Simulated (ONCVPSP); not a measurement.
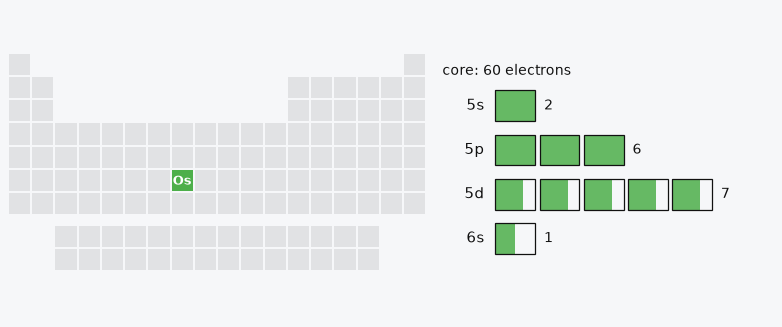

Left, the place of osmium in the periodic table; right, the valence shells of the reference configuration: a box for each of the 2l + 1 orbitals, shaded by the share of the shell that is filled, with the electron count at the right.

**Pseudopotential generation for Os**

Osmium (Os, Z = 76), core [Kr] 4d10 4f14, reference valence 5s2 5p6 5d7 6s1, valence charge 16. Computed at this level: ONCV potential, BLYP, scalar-relativistic, made with ONCVPSP 4.0.1.

### Summary

- outcome: generated, with a spurious state above the valence levels
- cutoffs needed: 52 Ha and 143 Ha (the cutoffs at which the residual kinetic energy of the hardest occupied pseudo-wave falls to 1 and 0.1 mHa per electron)
- ghost test: no bound ghost flagged; GHOST(+) flagged for s at 47.2 eV, d at 201.2 eV (flags above 300 eV left out)
- largest excitation error: -5.3 meV (all-electron minus pseudo) for 5s2 5p6 5d6 6s0, out of 4 test configurations
- rms error of d²Exc/dni dnj: 9.93 mHa without and 1.38 mHa with the model core
- clearest signs, in the scattering phases, of states that the all-electron atom lacks: s near 1.7 Ha
- range over which the phases arctan(r R′/R) at the test radius agree within 0.05 rad (a looser test near the poles than one of phase shifts): s: up to about 1.6 Ha; p: over the whole range computed; d: over the whole range computed; f: not judged, local potential alone
- hardware: 1 CPU thread, shared host
- wall time: 6.3 s

### Remarks

The scattering phases show an s state near 1.7 Ha, 1.9 Ha above the channel's reference energy, that the all-electron atom lacks; it spoils states at that energy.

### The input
```
# ATOM AND REFERENCE CONFIGURATION
# atsym  z   nc   nv     iexc    psfile
  Os 76.00   10    4  -106131      upf
#
#   n    l    f
    1    0    2.00
    2    0    2.00
    2    1    6.00
    3    0    2.00
    3    1    6.00
    3    2   10.00
    4    0    2.00
    4    1    6.00
    4    2   10.00
    4    3   14.00
    5    0    2.00
    5    1    6.00
    5    2    7.00
    6    0    1.00
#
# PSEUDOPOTENTIAL AND OPTIMIZATION
# lmax
    2
#
#   l,   rc,      ep,       ncon, nbas, qcut
    0    1.95    0.00    4    8    7.00
    1    1.10    0.00    5    9    7.70
    2    1.80    0.00    4    9    4.70
#
# LOCAL POTENTIAL
# lloc, lpopt,  rc(5),   dvloc0
    4    5    0.95    6.00
#
# VANDERBILT-KLEINMAN-BYLANDER PROJECTORs
# l, nproj, debl
    0    2    3.90
    1    2    3.70
    2    2    3.90
#
# MODEL CORE CHARGE
# icmod, fcfact, rcfact
    2    0.65    0.85
#
# LOG DERIVATIVE ANALYSIS
# epsh1, epsh2, depsh
   -5.00    5.00    0.04
#
# OUTPUT GRID
# rlmax, drl
    6.00    0.01
#
# TEST CONFIGURATIONS
# ncnf
    4
# nvcnf
#   n    l    f
    4
    5    0    2.00
    5    1    6.00
    5    2    6.00
    6    0    2.00
#
    4
    5    0    2.00
    5    1    6.00
    5    2    6.00
    6    0    1.00
#
    4
    5    0    2.00
    5    1    6.00
    5    2    6.00
    6    0    0.00
#
    4
    5    0    2.00
    5    1    6.00
    5    2    5.00
    6    0    0.00
#
```

Run as:
```bash
oncvpsp.x < Os.dat > Os.out
```

### Log (extracts)
```
ONCVPSP  (Optimized Norm-Conservinng Vanderbilt PSeudopotential)
scalar-relativistic version 4.0.1

#   n    l    f        energy (Ha)
    1    0    2.00    -2.7152571E+03
    2    0    2.00    -4.7280914E+02
    2    1    6.00    -4.1165226E+02
    3    0    2.00    -1.0995044E+02
    3    1    6.00    -9.1998216E+01
    3    2   10.00    -7.1954744E+01
    4    0    2.00    -2.3121247E+01
    4    1    6.00    -1.7234141E+01
    4    2   10.00    -9.9301427E+00
    4    3   14.00    -1.8154804E+00
    5    0    2.00    -3.2756832E+00
    5    1    6.00    -1.7832651E+00
    5    2    7.00    -1.6890992E-01
    6    0    1.00    -1.9836935E-01

Reference configufation results
  iterations    41
  all-electron total energy (Ha)   -1.72548171D+04

Begin loop to  construct optimized pseudo wave functions
and semi-local pseudopoentials for all angular momenta

Calculating optimized projector #   1

 for l=   0

    Fraction of norm inside rc  0.989470
    Optimizing pswf for qcut=   6.99 a_B^-1,  ecut=  24.44 Ha
    Residual kinetic energy error=  1.77D-07 Ha

    Energy error per electron        Cutoff
         Ha          eV             Ha
         0.01000     0.27211        5.77
         0.00100     0.02721       13.91
         0.00010     0.00272       17.85
         0.00001     0.00027       20.51

Calculating optimized projector #   2

 for l=   0

    Fraction of norm inside rc  0.133682
    Optimizing pswf for qcut=   6.99 a_B^-1,  ecut=  24.44 Ha
    Residual kinetic energy error=  1.18D-06 Ha

    Energy error per electron        Cutoff
         Ha          eV             Ha
         0.01000     0.27211        5.10
         0.00100     0.02721       14.28
         0.00010     0.00272       18.63
         0.00001     0.00027       21.78

   Wellstate for l =  1  n =  7
     eigenvalue =   1.9167
     asymptotic potential =   2.4167
     half-point radius =  3.3390

Calculating optimized projector #   1

 for l=   1

    Fraction of norm inside rc  0.464395
    Optimizing pswf for qcut=   7.71 a_B^-1,  ecut=  29.70 Ha
    Residual kinetic energy error=  4.37D-03 Ha

    Energy error per electron        Cutoff
         Ha          eV             Ha
         0.01000     0.27211       26.52
         0.00100     0.02721       52.11
         0.00010     0.00272      142.63
         0.00001     0.00027      181.11

Calculating optimized projector #   2

 for l=   1

    Fraction of norm inside rc  0.048912
    Optimizing pswf for qcut=   7.71 a_B^-1,  ecut=  29.70 Ha
    Residual kinetic energy error=  3.15D-03 Ha

    Energy error per electron        Cutoff
         Ha          eV             Ha
         0.01000     0.27211       21.66
         0.00100     0.02721      100.12
         0.00010     0.00272      257.64
         0.00001     0.00027      289.36

   Wellstate for l =  2  n =  8
     eigenvalue =   3.7311
     asymptotic potential =   4.2311
     half-point radius =  3.9354

Calculating optimized projector #   1

 for l=   2

    Fraction of norm inside rc  0.545010
    Optimizing pswf for qcut=   4.70 a_B^-1,  ecut=  11.03 Ha
    Residual kinetic energy error=  1.09D-02 Ha

    Energy error per electron        Cutoff
         Ha          eV             Ha
         0.01000     0.27211       11.24
         0.00100     0.02721       50.21
         0.00010     0.00272       92.39
         0.00001     0.00027      112.79

Calculating optimized projector #   2

 for l=   2

    Fraction of norm inside rc  0.087988
    Optimizing pswf for qcut=   4.70 a_B^-1,  ecut=  11.03 Ha
    Residual kinetic energy error=  3.70D-02 Ha

    Energy error per electron        Cutoff
         Ha          eV             Ha
         0.01000     0.27211       13.40
         0.00100     0.02721       25.30
         0.00010     0.00272       63.14
         0.00001     0.00027      107.02

Construct Vanderbilt / Kleinmman-Bylander projectors

B matrix Hermiticity error, ll=   0
   1   2    4.4524E-04

  Orthonormal projector coefficients  1.3349E+01  2.0417E+00

B matrix Hermiticity error, ll=   1
   1   2   -5.8312E-04

  Orthonormal projector coefficients  2.5977E+01  6.0716E+00

B matrix Hermiticity error, ll=   2
   1   2    3.3442E-04

  Orthonormal projector coefficients -1.0949E+01  6.1317E+00

Model core correction analysis
  based on d2Exc/dn_idn_j

d2excae - all-electron derivatives

   -2.718936D-02   -2.364720D-02   -1.074216D-02   -1.652012D-03
   -2.364723D-02   -2.338800D-02   -1.373133D-02   -2.590998D-03
   -1.074219D-02   -1.373135D-02   -1.579705D-02   -1.079604D-02
   -1.651980D-03   -2.590850D-03   -1.079493D-02   -2.070059D-02

d2excps - pseudofunction derivatives with no core correction

   -6.448979D-02   -3.041075D-02   -1.116187D-02   -4.751510D-03
   -3.041432D-02   -3.131025D-02   -1.604126D-02   -2.960593D-03
   -1.116246D-02   -1.604143D-02   -1.724514D-02   -1.087895D-02
   -4.753559D-03   -2.960447D-03   -1.087784D-02   -2.102215D-02

rms 2nd derivative error    9.932152E-03

amplitude prefactor, scale prefactor
   13.5634    1.1440

d2excps - pseudofunction derivatives with core correction

   -2.392263D-02   -2.115358D-02   -9.786877D-03   -1.606425D-03
   -2.115347D-02   -2.502656D-02   -1.465855D-02   -2.446349D-03
   -9.786847D-03   -1.465858D-02   -1.674725D-02   -1.082941D-02
   -1.606386D-03   -2.446195D-03   -1.082830D-02   -2.076369D-02

rms 2nd derivative error    1.375982E-03

Pseudoatom total energy  -91.994018

Diagnostic tests using Vanderbilt-Kleinman-Bylander pseudopotentials
  1 or more projectors used as specified by nproj input data

   l    rcore       rmatch      e in        delta e   norm test  slope test

   0   1.9593038   2.0187925  -3.2756832   0.0000019   1.0002363   1.0002100
   0   1.9593038   2.0187925  -0.1983693   0.0000010   1.0000317   1.0000257

   1   1.1033051   1.1368039  -1.7832651  -0.0000266   1.0001833   1.0002624
   1   1.1033051   1.1368039   1.9167349   0.0000250   1.0006869   1.0006869

   2   1.8018974   1.8566069  -0.1689099  -0.0000049   1.0000656   1.0000522
   2   1.8018974   1.8566069   3.7310901   0.0000591   1.0001107   1.0001107

 Testing for bound ghosts
   n   l    E NL Schr. Eq   E Basis Diag.   E Cutoff

   1   0       -3.275681       -3.275624     69.28
   2   0       -0.198368       -0.179935     69.28

   2   1       -1.783292       -1.780676    323.67

   3   2       -0.168915       -0.164119    136.39

 Testing for highly-localized positive-energy ghosts
       l    <radius>/rc     E Basis Diag.   E Cutoff

       0        0.396961        1.735260     69.28  WARNING - GHOST(+)

       1        0.915823       11.268972    323.67  WARNING - GHOST(+)

       2        0.678309        7.395664    136.39  WARNING - GHOST(+)

Test configuration 0

   n   l     f        eae           eps        diff
   1   0  2.0000-2715.25710150
   2   0  2.0000 -472.80914406
   2   1  6.0000 -411.65226378
   3   0  2.0000 -109.95043967
   3   1  6.0000  -91.99821617
   3   2 10.0000  -71.95474419
   4   0  2.0000  -23.12124727
   4   1  6.0000  -17.23414088
   4   2 10.0000   -9.93014274
   4   3 14.0000   -1.81548041
   5   0  2.0000   -3.27568324   -3.27568135    1.89D-06
   5   1  6.0000   -1.78326514   -1.78329170   -2.66D-05
   5   2  7.0000   -0.16890992   -0.16891486   -4.93D-06
   6   0  1.0000   -0.19836935   -0.19836836    9.87D-07

    Total energies and differences
      AE_ref= -1.72548171D+04  AE_tst= -1.72548171D+04  dif=  0.00D+00
      PS_ref= -9.19940183D+01  PS_tst= -9.19940183D+01  dif= -1.42D-13
      PSP excitation error=  1.42D-13

Test configuration 1

   n   l     f        eae           eps        diff
   1   0  2.0000-2715.34167123
   2   0  2.0000 -472.89756846
   2   1  6.0000 -411.74057819
   3   0  2.0000 -110.03789883
   3   1  6.0000  -92.08566942
   3   2 10.0000  -72.04255001
   4   0  2.0000  -23.20839239
   4   1  6.0000  -17.32135250
   4   2 10.0000  -10.01754836
   4   3 14.0000   -1.90269636
   5   0  2.0000   -3.36032157   -3.35681178    3.51D-03
   5   1  6.0000   -1.86260174   -1.86215821    4.44D-04
   5   2  6.0000   -0.22439250   -0.22447473   -8.22D-05
   6   0  2.0000   -0.22268015   -0.22256672    1.13D-04

    Total energies and differences
      AE_ref= -1.72548171D+04  AE_tst= -1.72548313D+04  dif= -1.42D-02
      PS_ref= -9.19940183D+01  PS_tst= -9.20082833D+01  dif= -1.43D-02
      PSP excitation error=  4.62D-05

Test configuration 2

   n   l     f        eae           eps        diff
   1   0  2.0000-2715.64017938
   2   0  2.0000 -473.19389958
   2   1  6.0000 -412.03696831
   3   0  2.0000 -110.33453472
   3   1  6.0000  -92.38230864
   3   2 10.0000  -72.33902826
   4   0  2.0000  -23.50522314
   4   1  6.0000  -17.61815771
   4   2 10.0000  -10.31425320
   4   3 14.0000   -2.19937096
   5   0  2.0000   -3.65731918   -3.65630767    1.01D-03
   5   1  6.0000   -2.16030350   -2.16024413    5.94D-05
   5   2  6.0000   -0.51511179   -0.51506095    5.08D-05
   6   0  1.0000   -0.48311736   -0.48303249    8.49D-05

    Total energies and differences
      AE_ref= -1.72548171D+04  AE_tst= -1.72544810D+04  dif=  3.36D-01
      PS_ref= -9.19940183D+01  PS_tst= -9.16579907D+01  dif=  3.36D-01
      PSP excitation error=  2.65D-05

Test configuration 3

   n   l     f        eae           eps        diff
   1   0  2.0000-2715.97998113
   2   0  2.0000 -473.53077376
   2   1  6.0000 -412.37393290
   3   0  2.0000 -110.67147322
   3   1  6.0000  -92.71925249
   3   2 10.0000  -72.67580680
   4   0  2.0000  -23.84227081
   4   1  6.0000  -17.95516324
   4   2 10.0000  -10.65111122
   4   3 14.0000   -2.53604790
   5   0  2.0000   -3.99342483   -3.99637611   -2.95D-03
   5   1  6.0000   -2.49626452   -2.49699744   -7.33D-04
   5   2  6.0000   -0.83966733   -0.83956303    1.04D-04

    Total energies and differences
      AE_ref= -1.72548171D+04  AE_tst= -1.72538568D+04  dif=  9.60D-01
      PS_ref= -9.19940183D+01  PS_tst= -9.10336044D+01  dif=  9.60D-01
      PSP excitation error= -1.94D-04

Test configuration 4

   n   l     f        eae           eps        diff
   1   0  2.0000-2716.48623381
   2   0  2.0000 -474.03879983
   2   1  6.0000 -412.88197607
   3   0  2.0000 -111.17685340
   3   1  6.0000  -93.22463561
   3   2 10.0000  -73.18167810
   4   0  2.0000  -24.34658286
   4   1  6.0000  -18.45946152
   4   2 10.0000  -11.15541932
   4   3 14.0000   -3.03933812
   5   0  2.0000   -4.48881617   -4.49231068   -3.49D-03
   5   1  6.0000   -2.98190853   -2.98288303   -9.74D-04
   5   2  5.0000   -1.28242656   -1.28200408    4.22D-04

    Total energies and differences
      AE_ref= -1.72548171D+04  AE_tst= -1.72527998D+04  dif=  2.02D+00
      PS_ref= -9.19940183D+01  PS_tst= -8.99765640D+01  dif=  2.02D+00
      PSP excitation error= -1.50D-04
```

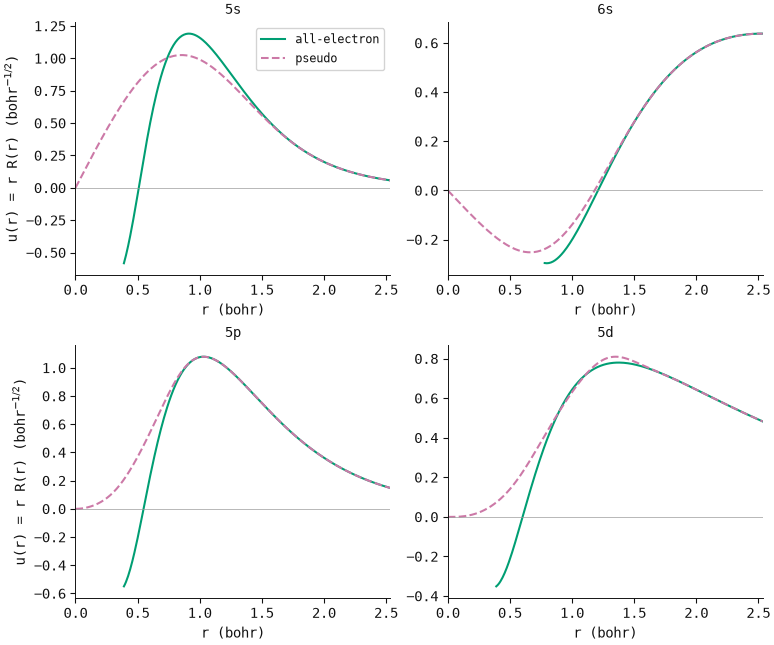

Partial waves u(r) = r R(r), all-electron (solid) and pseudo (dashed). The innermost oscillations of some all-electron curves aren't drawn. Reference configuration 5s2 5p6 5d7 6s1.

- Matching radii: 5s at 1.95 bohr; 6s at 1.95 bohr; 5p at 1.10 bohr; 5d at 1.80 bohr. The curves merge smoothly, so the plot gives these only roughly.
- Nodes of the pseudo-waves: 5s has no node; 6s has a node at about 1.2 bohr; 5p has no node; 5d has no node. A node in 6s is expected, since a lower shell of the same l is also in the valence and the two must stay orthogonal.
- Cutoffs needed: 52 Ha (loose) and 143 Ha (tight), as the cutoffs at which the residual kinetic energy of the hardest occupied pseudo-wave falls to 1 and 0.1 mHa per electron.

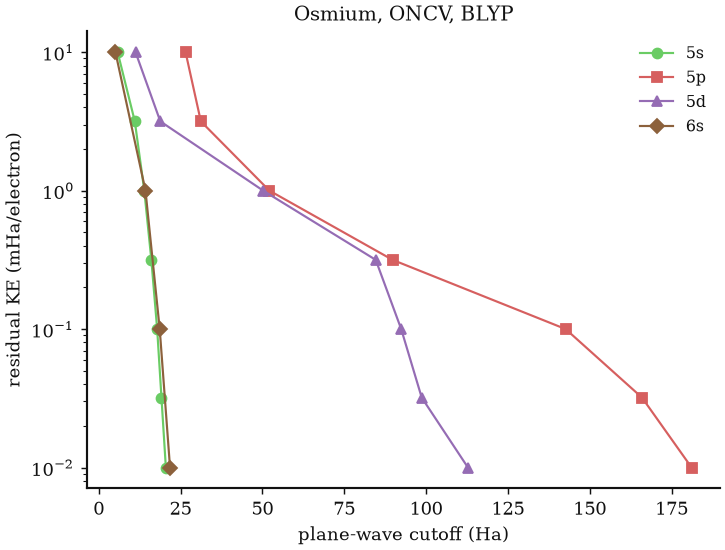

Residual kinetic energy of the pseudo-waves (the first of each channel, and further valence shells) beyond the plane-wave cutoff, as the generator prints it.

- Cutoffs for the occupied states: 52 Ha for 1 mHa and 143 Ha for 0.1 mHa per electron. The first is set by 5p.
- Cutoffs for 1 mHa per electron: 5p: 52 Ha; 5d: 50 Ha; 6s: 14 Ha; 5s: 14 Ha.

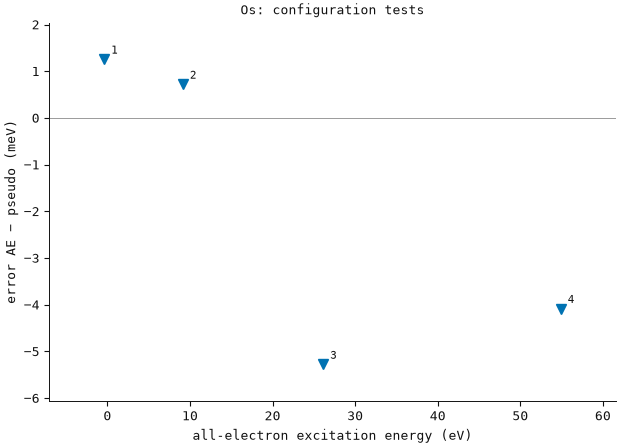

Errors, all-electron minus pseudo, of the energies of valence configurations relative to the unpolarised reference 5s2 5p6 5d7 6s1. Points: 1 = 5s2 5p6 5d6 6s2; 2 = 5s2 5p6 5d6 6s1; 3 = 5s2 5p6 5d6 6s0; 4 = 5s2 5p6 5d5 6s0.

- Worst configuration: 5s2 5p6 5d6 6s0 (charge +2): the error is -5.3 meV on an all-electron energy of +26.13 eV relative to the reference, or 0.02 %.
- Errors in meV: 5s2 5p6 5d6 6s2: +1.3; 5s2 5p6 5d6 6s1: +0.7; 5s2 5p6 5d6 6s0: -5.3; 5s2 5p6 5d5 6s0: -4.1.

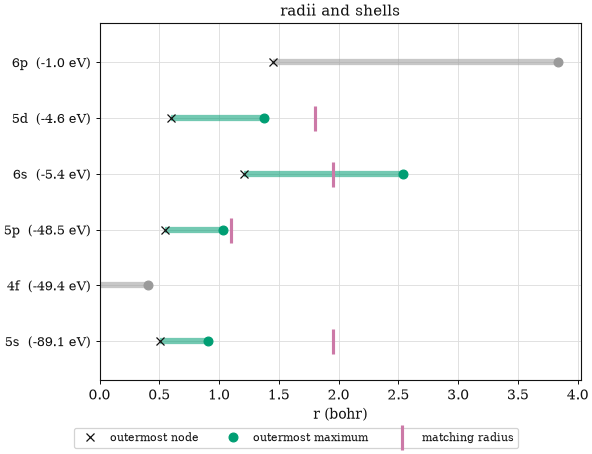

Outer shells of the all-electron reference atom: each bar runs from the outermost node (or the nucleus) to the outermost maximum of u(r); the tick is the radius chosen for the pseudo-wave. Shells without a tick have no pseudo-wave of their own. Levels, nodes and maxima are from ld1.x, scalar-relativistic.

- Radii against the shells: 5s: 1.95 bohr, outside the maximum; 5p: 1.10 bohr, outside the maximum; 6s: 1.95 bohr, between node and maximum; 5d: 1.80 bohr, outside the maximum.
